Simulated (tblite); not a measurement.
# Frequency calculation, with input and output: BSiH4O2F

- system: BSiH4O2F
- method: GFN1-xTB, R-SCC (tblite 0.8.0)

The geometry was optimised with GFN1-xTB.

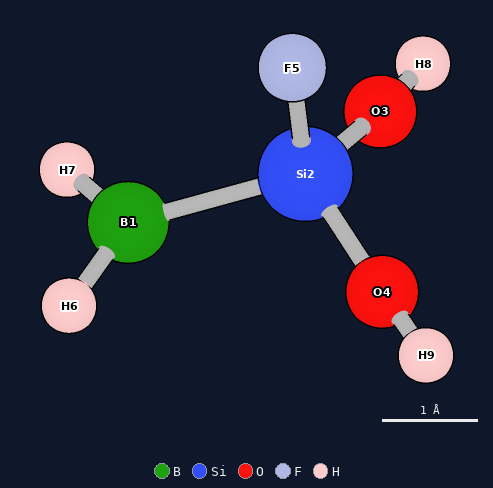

Figure 1. The structure as given in the input (ball-and-stick view, seen at a tilt; atoms are numbered from 1 in the order of the input). Bond lengths as drawn: B–H 1.20 Å, B–Si 2.00 Å, F–Si 1.61 Å, H–O 0.94 Å and O–Si 1.61 Å.

**Input (xtb_job.py)**
```python
"""GFN1-xTB harmonic vibrations"""
import json
import numpy as np
from tblite.interface import Calculator
from tblite.interface import symbols_to_numbers
from ase.data import atomic_masses

symbols = list(map(str, np.loadtxt("geom.xyz", skiprows=2, usecols=0, dtype=str, ndmin=1)))
numbers = np.array(symbols_to_numbers(symbols))
positions = np.loadtxt("geom.xyz", skiprows=2, usecols=(1, 2, 3), ndmin=2) / 0.5291772

calc = Calculator("GFN1-xTB", numbers, positions, charge=0, uhf=0)
calc.set("verbosity", 0)
calc.set("accuracy", 0.01)
sp = calc.singlepoint()
h = 0.005  # bohr
n = positions.size
H, D = np.zeros((n, n)), np.zeros((n, 3))
for a in range(n):
    g, d = [], []
    for sign in (1, -1):
        x = positions.ravel().copy()
        x[a] += sign * h
        calc.update(x.reshape(-1, 3))
        y = calc.singlepoint()
        g.append(y.get('gradient').ravel())
        d.append(y.get('dipole'))
    H[a], D[a] = (g[0] - g[1]) / (2 * h), (d[0] - d[1]) / (2 * h)
mass = np.repeat(atomic_masses[numbers], 3)
H = (H + H.T) / 2 / np.sqrt(np.outer(mass, mass))
# project out translations and rotations
com = positions - atomic_masses[numbers] @ positions / atomic_masses[numbers].sum()
T = [np.tile(v, len(numbers)) for v in np.eye(3)] + [np.cross(com, v).ravel() for v in np.eye(3)]
U, sv, _ = np.linalg.svd((np.array(T) * np.sqrt(mass)).T)
Q = U[:, (sv > 1e-3 * sv.max()).sum():]
w, V = np.linalg.eigh(Q.T @ H @ Q)
freq = np.sign(w) * np.sqrt(np.abs(w)) * 5140.487
inten = (((Q @ V).T / np.sqrt(mass)) @ D) ** 2
inten = inten.sum(axis=1) * 974.88
print(f"E = {sp.get('energy'):.8f} Eh, max gradient {np.abs(sp.get('gradient')).max():.2e} Eh/bohr")
print("mode   frequency/cm^-1   IR/(km/mol)")
for i, (v, s) in enumerate(zip(freq, inten), 1):
    print(f"{i:4d} {v:14.2f} {s:14.3f}")
zpe = freq[freq > 0].sum() / 2 / 219474.63
print(f"imaginary modes: {(freq < -10).sum()}, zero-point energy {zpe:.6f} Eh = {zpe * 627.5095:.4f} kcal/mol")
out = {k: np.asarray(sp.get(k)).tolist() for k in ("energy", "gradient", "charges", "dipole", "orbital-energies", "orbital-occupations")}
out.update(symbols=symbols, positions=(positions * 0.529177210903).tolist(), frequencies=freq.tolist(), intensities=inten.tolist(), zpe=zpe)
json.dump(out, open("results.json", "w"))
```

**File geom.xyz**
```
9
start geometry
B     -0.502068     0.327657    -1.474582
Si     0.246169     0.123260     0.368193
O      1.203565    -1.161185     0.478472
O     -0.913021     0.092054     1.478869
F      1.144078     1.431361     0.631560
H     -1.541286     0.865791    -1.724043
H      0.049583    -0.045412    -2.468728
H      1.868018    -1.829126     0.546352
H     -1.555038     0.195609     2.163907
```

Launch command:
```bash
python xtb_job.py
```

**Output**
```
E = -20.13369124 Eh, max gradient 2.55e-05 Eh/bohr
mode   frequency/cm^-1   IR/(km/mol)
   1         -59.06          0.644
   2         152.04          1.470
   3         170.20         29.615
   4         222.36         69.206
   5         256.42        171.976
   6         280.30         18.348
   7         303.44        347.773
   8         323.82         21.924
   9         328.63        238.293
  10         375.95         53.257
  11         647.04         13.502
  12         651.80          2.613
  13         752.29        248.452
  14         778.15         18.746
  15         894.78        253.445
  16         962.15        319.629
  17        1255.20         43.371
  18        2477.79        128.283
  19        2490.47        223.723
  20        3850.01        136.629
  21        3852.55         44.890
imaginary modes: 1, zero-point energy 0.047899 Eh = 30.0573 kcal/mol
```

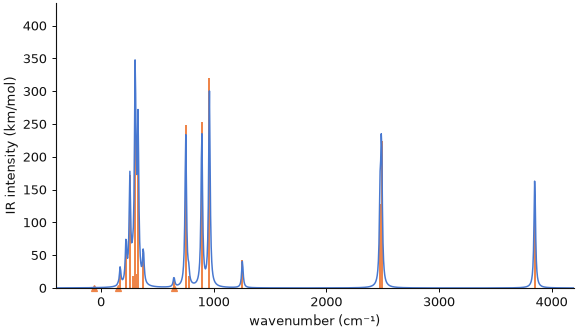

Figure 2. Harmonic infrared spectrum, unscaled: sticks (degenerate modes added up, dark ones marked on the axis) with a Lorentzian envelope of 16 cm⁻¹ full width, scaled to the tallest stick; imaginary modes are drawn at negative wavenumbers. 21 modes from 59i to 3853 cm⁻¹, 1 imaginary beyond 8i (59i cm⁻¹): not a clean minimum; so soft a mode can be a shallow saddle, an incomplete relaxation or noise of the force constants. The strongest line is at 303 cm⁻¹ (348 km/mol).

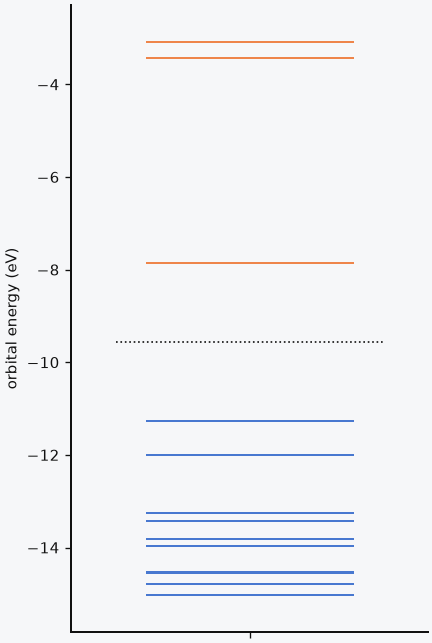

Figure 3. Orbital energies near the frontier; the dotted line parts filled from empty levels, and levels within 0.02 eV of each other stand side by side. Highest filled −11.27 eV, lowest empty −7.85 eV, 3.42 eV apart.

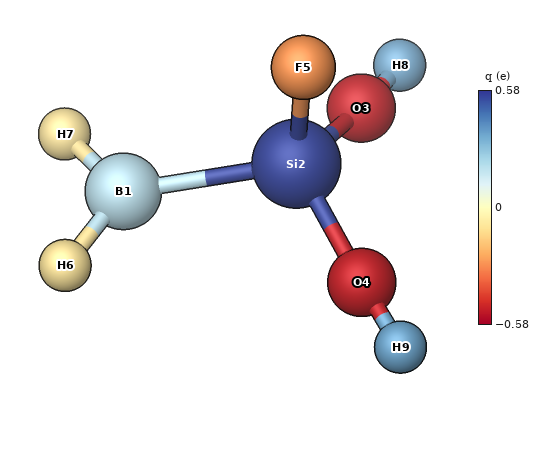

Figure 4. Mulliken charges, as the colour of each atom (ball-and-stick view, seen at a tilt; atoms are numbered from 1 in the order of the input). By element: B +0.20, Si +0.55, O −0.50, F −0.27 and H −0.09 to +0.36 e.

**Results in brief**

| quantity | value |
| --- | --- |
| outcome | converged |
| total energy | −20.133691 hartree |
| basis functions | 33 |
| largest force | 0.001 eV/Å |
| HOMO | −11.27 eV |
| LUMO | −7.85 eV |
| zero-point energy | 0.047899 hartree |
| dipole moment | 2.64 D |
| wavenumbers, lowest and highest | 59i and 3853 cm⁻¹ |
| hardware | 1 thread of AMD EPYC (Zen 3), 189 GiB of memory available, shared host |
| wall time | 1.2 s |
| peak memory | 0.067 GiB |
